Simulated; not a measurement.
# Single-point calculation of Ga$_{4}$AsP$_{3}$

System: Ga$_{4}$AsP$_{3}$ (Pm, 8 atoms in the cell).
Method: DFT, r2SCAN, plane waves, PAW.

The structure was built on a prototype by a generator; it need not be a known phase. The run did not end well. The geometry comes from this level: r2SCAN. Figures and captions count atoms from 1; the log counts them from 0 in places.

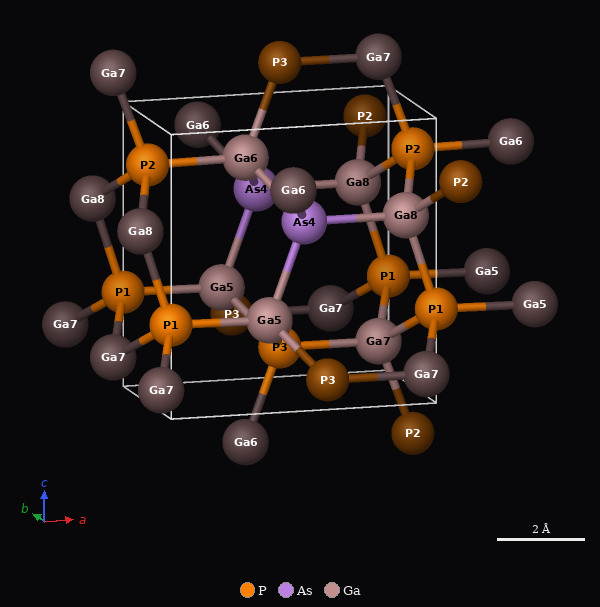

*The structure as given in the input (ball-and-stick view of the cell of the calculation, seen slightly off an axis; neighbours outside the cell are drawn fainter; atoms are numbered from 1 in the order of the input). An atom can appear more than once, as a periodic image.*

### Input file
```yaml
crystal:
  lattice:
    - [6.3973822449, 0.0, 0.0003112478]
    - [0.0, 3.8807973677, 0.0]
    - [0.0003299387, 0.0, 6.716942328]
  atoms:
    - { symbol: P, position: [-0.0005561977, 0.0, 0.3307920836] }
    - { symbol: P, position: [0.0012390729, 0.5, 0.8355916805] }
    - { symbol: P, position: [0.4997347524, 0.5, 0.1675334806] }
    - { symbol: As, position: [0.5020536499, 0.0, 0.6660286639] }
    - { symbol: Ga, position: [0.3706092519, 0.0, 0.3263827276] }
    - { symbol: Ga, position: [0.3708116198, 0.5, 0.8405320415] }
    - { symbol: Ga, position: [0.8717297021, 0.5, 0.1666743209] }
    - { symbol: Ga, position: [0.8843781487, 0.0, 0.6664650014] }
kpoints:
  mp_grid: { grid: [4, 6, 4] }
hamiltonian:
  xc: r2scan
scf:
  occupations: { method: fixed }
dielectric: {}
```

Hardware: 4 threads of Intel Xeon @ 2.90GHz (Ice Lake), 16 GiB of memory available, shared host.

Launch command:
```bash
dft run input.yaml --threads 4 --pin off --max-ram 6451MiB --backend cpu --events-out ev --progress --plain --runs-dir out
```

### Log
```
Engine: dft, x86_64-unknown-linux-gnu
Pseudopotentials: kind: paw
Pseudopotential: P, paw, valence charge 5, recommended cutoff 500 eV (meta_gga), P.paw
Pseudopotential: As, paw, valence charge 15, recommended cutoff 500 eV (meta_gga), As.paw
Pseudopotential: Ga, paw, valence charge 13, recommended cutoff 500 eV (meta_gga), Ga.paw
Functional definition: r2SCAN
  parameter k0 = 0.174
  parameter k1 = 0.065
  parameter a1 = 4.9479
  exchange = r2scan_x(k0 = k0, k1 = k1, a1 = a1)
  correlation = r2scan_c
Crystal: 8 atoms, lattice volume = 166.761 Å³
Basis set: ecut = 500 eV, 4221 PW (Γ), exchange–correlation on 192×120×200 points (64 copies of the dense FFT grid, shifted against one another)
Bands: 50, of which v1, the nominal top of the filled ones, is band 41 counted from 1 (40 counted from 0)
Symmetry: 2 space group operations
k-points: 52 of 96 (irreducible under 1 space group operation, time reversal used)
Non-local potential: P, projectors of the file, l = 0: 2, l = 1: 2, l = 2: 2
Non-local potential: As, projectors of the file, l = 0: 2, l = 1: 2, l = 2: 3, l = 3: 1
Non-local potential: Ga, projectors of the file, l = 0: 2, l = 1: 2, l = 2: 3, l = 3: 1
PAW form: soft (Blöchl's): semilocal exchange-correlation on the pseudo side does not see the compensation charge
PAW frozen core: P, regenerated for the run's functional (the file was generated under x = pbe(κ = 0.804, μ = 0.2195149727645171), c = pbe(β = 0.06672455060314922))
PAW frozen core: As, regenerated for the run's functional (the file was generated under x = pbe(κ = 0.804, μ = 0.2195149727645171), c = pbe(β = 0.06672455060314922))
PAW frozen core: Ga, regenerated for the run's functional (the file was generated under x = pbe(κ = 0.804, μ = 0.2195149727645171), c = pbe(β = 0.06672455060314922))
PAW one-centre angular grid: P, 302 points (default); XC on 160 Gauss nodes
PAW one-centre angular grid: As, 590 points (default); XC on 160 Gauss nodes
PAW one-centre angular grid: Ga, 590 points (default); XC on 160 Gauss nodes
Initial density: superposition of atomic densities (neutral atoms: chi_scale 0, normalization atom), corrected by the library's trained network
Initial wavefunctions: pseudopotential atomic-orbital guess
Functional: x = r2scan, c = r2scan; τ floored in thin density (d = 2e-4 eV/Å³)
SCF iter   1: F=—  HF=-22307.041312 eV  |F-HF|=—  |Δ(HF+E_count)|=         —  Δρ=8.76e-3  dr2=7.68e-2  dr2_τ=2.61e-2  ethr=1.77e-3  ⟨swp⟩=5.4  Hψ=8773  notcnv=0  defer=305
preconditioner: auto → Resta (q_TF=auto, 2.424 Å⁻¹)  ε∞=3.7  [insulator: Δε(μ)=1.447 eV  Ē_g=14.894 eV  n_scr=38 (ndim 8)  ℏωp=24.4 eV  f_vac=0.034  ε∞_Penn≈3.7]
SCF iter   2: F=—  HF=-22307.074597 eV  |F-HF|=—  |Δ(HF+E_count)|=   3.33e-2  Δρ=2.16e-3  dr2=4.87e-3  dr2_τ=3.74e-4  ethr=9.37e-5  ⟨swp⟩=3.0  Hψ=5381  notcnv=0  defer=364
SCF iter   3: F=—  HF=-22307.072688 eV  |F-HF|=—  |Δ(HF+E_count)|=   1.91e-3  Δρ=1.95e-3  dr2=2.75e-3  dr2_τ=4.49e-5  ethr=5.94e-6  ⟨swp⟩=2.0  Hψ=4401  notcnv=0  defer=364
SCF iter   4: F=—  HF=-22307.073006 eV  |F-HF|=—  |Δ(HF+E_count)|=   3.19e-4  Δρ=3.41e-4  dr2=1.41e-4  dr2_τ=3.39e-6  ethr=3.36e-6  ⟨swp⟩=2.9  Hψ=4477  notcnv=0  defer=364
SCF iter   5: F=—  HF=-22307.073021 eV  |F-HF|=—  |Δ(HF+E_count)|=   1.49e-5  Δρ=8.35e-5  dr2=1.08e-5  dr2_τ=5.25e-7  ethr=1.72e-7  ⟨swp⟩=2.0  Hψ=4557  notcnv=0  defer=362
SCF iter   6: F=—  HF=-22307.073027 eV  |F-HF|=—  |Δ(HF+E_count)|=   6.03e-6  Δρ=3.64e-5  dr2=2.38e-6  dr2_τ=1.03e-7  ethr=1.32e-8  ⟨swp⟩=2.2  Hψ=4578  notcnv=0  defer=359
SCF iter   7: F=—  HF=-22307.073005 eV  |F-HF|=—  |Δ(HF+E_count)|=   2.27e-5  Δρ=7.31e-6  dr2=1.28e-7  dr2_τ=2.08e-9  ethr=2.90e-9  ⟨swp⟩=2.0  Hψ=3300  notcnv=0  defer=359
SCF iter   8: F=—  HF=-22307.073005 eV  |F-HF|=—  |Δ(HF+E_count)|=   8.33e-8  Δρ=3.45e-6  dr2=2.11e-8  dr2_τ=4.78e-10  ethr=1.56e-10  ⟨swp⟩=2.1  Hψ=4310  notcnv=0  defer=359
SCF iter   9: F=—  HF=-22307.073005 eV  |F-HF|=—  |Δ(HF+E_count)|=   1.09e-8  Δρ=1.27e-6  dr2=2.16e-9  dr2_τ=1.15e-10  ethr=2.57e-11  ⟨swp⟩=2.0  Hψ=4301  notcnv=0  defer=359
SCF iter  10: F=—  HF=-22307.073005 eV  |F-HF|=—  |Δ(HF+E_count)|=  1.86e-10  Δρ=3.16e-7  dr2=1.80e-10  dr2_τ=3.71e-12  ethr=2.63e-12  ⟨swp⟩=2.0  Hψ=4305  notcnv=0  defer=359
SCF iter  11: F=-22307.073005 eV  HF=-22307.073005 eV  |F-HF|=1.09e-11  |Δ(HF+E_count)|=  1.53e-10  Δρ=9.47e-8  dr2=1.38e-11  dr2_τ=2.19e-13  ethr=1.00e-12  ⟨swp⟩=12.2  Hψ=10926  notcnv=0
SCF 1 converged in 11 iterations: F = -22307.073005 eV  dr2 = 1.38e-11
  greatest PAW one-centre occupation: 0.999 electrons in one spin orbital (limit 2), on the As atom at site 3 (counted from 0), in its partial waves of l = 2
NSCF: frozen V_eff on 2 k-points
DFPT response loops at Γ: preconditioner auto → Resta (q_TF=auto, 2.424 Å⁻¹)  ε∞=6.3 (no band partly filled); β = 1.00, the filter's whole step (`scf.mixing.beta` (0.50) is not read by the response loops at its default; to damp them type it under 1.00, their step now; it binds the ground state too); Broyden in place of MSR1
── the response to a field inside a basis, on 8×12×8 k-points: an SCF that follows is theirs, and a resumed run solves both again ──
Bands: 42, of which v1, the nominal top of the filled ones, is band 41 counted from 1 (40 counted from 0)
k-points: 192 of 768 (time reversal used)
Initial density: handed on by an earlier stage of this run
Initial wavefunctions: pseudopotential atomic-orbital guess (no wavefunctions were taken with the density)
Eigensolver: Dense (192 Hₖ)
SCF iter   1: F=—  HF=-22306.902092 eV  |F-HF|=—  |Δ(HF+E_count)|=         —  Δρ=4.62e-4  dr2=1.47e-4  dr2_τ=1.77e-5  ethr=1.00e-1
preconditioner: auto → Resta (q_TF=auto, 2.424 Å⁻¹)  ε∞=4.5  [insulator: Δε(μ)=1.696 eV  Ē_g=13.125 eV  n_scr=38 (ndim 8)  ℏωp=24.4 eV  f_vac=0.033  ε∞_Penn≈4.5]
SCF iter   2: F=—  HF=-22306.902222 eV  |F-HF|=—  |Δ(HF+E_count)|=   1.30e-4  Δρ=2.59e-4  dr2=4.69e-5  dr2_τ=2.44e-6  ethr=1.79e-7
SCF iter   3: F=—  HF=-22306.902279 eV  |F-HF|=—  |Δ(HF+E_count)|=   5.71e-5  Δρ=1.24e-4  dr2=1.37e-5  dr2_τ=4.77e-7  ethr=5.72e-8
SCF iter   4: F=—  HF=-22306.902296 eV  |F-HF|=—  |Δ(HF+E_count)|=   1.70e-5  Δρ=1.58e-5  dr2=4.88e-7  dr2_τ=8.28e-9  ethr=1.67e-8
SCF iter   5: F=-22306.902296 eV  HF=-22306.902296 eV  |F-HF|=5.50e-8  |Δ(HF+E_count)|=   2.02e-7  Δρ=5.55e-6  dr2=5.99e-8  dr2_τ=1.20e-9  ethr=5.96e-10
SCF 1 converged in 5 iterations: F = -22306.902296 eV  dr2 = 5.99e-8
DFPT response loops at Γ: preconditioner auto → Resta (q_TF=auto, 2.424 Å⁻¹)  ε∞=5.9 (no band partly filled); β = 1.00, the filter's whole step (`scf.mixing.beta` (0.50) is not read by the response loops at its default; to damp them type it under 1.00, their step now; it binds the ground state too); Broyden in place of MSR1
Step cancelled. What follows is not a result of the run: it is the report of the run's own solve, on kpoints, which converged after 11 SCF iterations.
Free energy (F): -22307.073005 eV
Harris-Foulkes:  -22307.073005 eV  (|F-HF|=1.09e-11)
Internal energy: -22307.073005 eV  (E = F + TS)
E sigma→0 (E₀):  -22307.073005 eV
Fermi energy:    7.336316 eV
--- Per-component energies (eV) ---
  E_band       = -538.141274
  E_kinetic    = 774.874809
  E_local      = -10909.399056  (includes V_loc(G=0)·N_el)
  E_nonlocal   = 1138.592543
  E_hartree    = 5227.905452
  E_xc         = -499.420390
  E_vxc        = -518.162955  (∫ρ·V_xc dr)
  E_paw        = -11591.860400  (= ΣΔE_a)
  E_vpaw       = -1505.376478  (= ΣTr[D̂ρ^β])
  E_aug_tail   = -0.000174  (compensation charges beyond the density's cutoff)
  E_vtau       = 25.519074  (kinetic-family band-sum trace: ∫τ·v_τ [+ j·A + Jᵃ·Aᵃ] dr)
  E_ewald      = -6443.423575
  E_core_change = -4.342214  (= ΣΔE_core)
  E_smearing   = -0.000000  (= −TS)
  E_closure    = 0.000000  (closes the sum)
  Σ components = -22307.073005   (vs F -22307.073005, Δ=0.00e0)
--- Band table (eV; the first three rows and the last of 52) ---
  k-point 0: bands = ["-28.3183", "-28.3139", "-28.3122", "-28.3012", "-28.2984", "-8.0327", "-7.9976", "-7.9840", "-7.9216", "-7.9143", "-7.8972", "-7.8828", "-7.8702", "-7.8636", "-7.8486", "-7.8305", "-7.8279", "-7.8146", "-7.8074", "-7.7984", "-7.7894", "-7.7831", "-7.7612", "-7.7118", "-7.7016", "-5.9039", "-3.9315", "-3.7946", "-2.9181", "0.2309", "0.3208", "1.3967", "2.9471", "4.3808", "4.7364", "5.8241", "5.9555", "6.1164", "7.0704", "7.2920", "7.3363", "8.8265", "8.9931", "9.2896", "10.3667", "11.1401", "11.1726", "11.3488", "11.5578", "12.1863"]
  k-point 1: bands = ["-28.3183", "-28.3139", "-28.3122", "-28.3012", "-28.2984", "-8.0280", "-8.0014", "-7.9729", "-7.9241", "-7.9181", "-7.8960", "-7.8832", "-7.8697", "-7.8627", "-7.8489", "-7.8309", "-7.8300", "-7.8161", "-7.8084", "-7.8006", "-7.7903", "-7.7814", "-7.7653", "-7.7127", "-7.7022", "-5.7179", "-4.4257", "-3.6861", "-2.9140", "0.3222", "0.4251", "2.2355", "2.7806", "4.5449", "4.7614", "5.2710", "5.6015", "5.9579", "6.1639", "6.8584", "7.1228", "9.1180", "9.6594", "10.0457", "10.4999", "11.1597", "11.5236", "11.5250", "11.9478", "12.2346"]
  k-point 2: bands = ["-28.3183", "-28.3139", "-28.3122", "-28.3012", "-28.2984", "-8.0209", "-8.0069", "-7.9515", "-7.9440", "-7.9142", "-7.8970", "-7.8839", "-7.8683", "-7.8620", "-7.8494", "-7.8313", "-7.8311", "-7.8174", "-7.8094", "-7.8034", "-7.7910", "-7.7768", "-7.7722", "-7.7136", "-7.7028", "-5.2375", "-5.1358", "-3.3454", "-3.2469", "0.5119", "0.6081", "3.1465", "3.2480", "3.9333", "4.0895", "4.9067", "5.1266", "6.0856", "6.2906", "6.3986", "6.7914", "9.3873", "9.5635", "10.4386", "10.6803", "11.7081", "11.9435", "12.0129", "12.2348", "12.2445"]
  k-point 51: bands = ["-28.3181", "-28.3130", "-28.3128", "-28.2996", "-28.2990", "-8.0315", "-8.0200", "-7.9966", "-7.9714", "-7.8921", "-7.8842", "-7.8760", "-7.8688", "-7.8632", "-7.8448", "-7.8357", "-7.8151", "-7.8075", "-7.8007", "-7.7995", "-7.7791", "-7.7750", "-7.7697", "-7.7161", "-7.7015", "-3.6008", "-3.3745", "-3.3619", "-3.3494", "0.2858", "0.3160", "0.3285", "0.4799", "4.8740", "4.8917", "4.9222", "4.9401", "4.9782", "5.1360", "5.2588", "5.3200", "8.9933", "9.1518", "9.1651", "9.2677", "10.4392", "10.5321", "10.6684", "10.7664", "14.4534"]
End of that report.
Error: SIGTERM received: cancelled by the caller after 369 completed visits to k-points in the stopped stage of the field's basis
```

### Outcome

- outcome: stopped at the time limit
- space group (tolerance 0.01 Å): Pm (6)
- wall time: 4.4 min (CPU time 17 min)
- peak memory: 4.4 GiB

### What went wrong

The run was cut off by its time limit, so the output is incomplete.
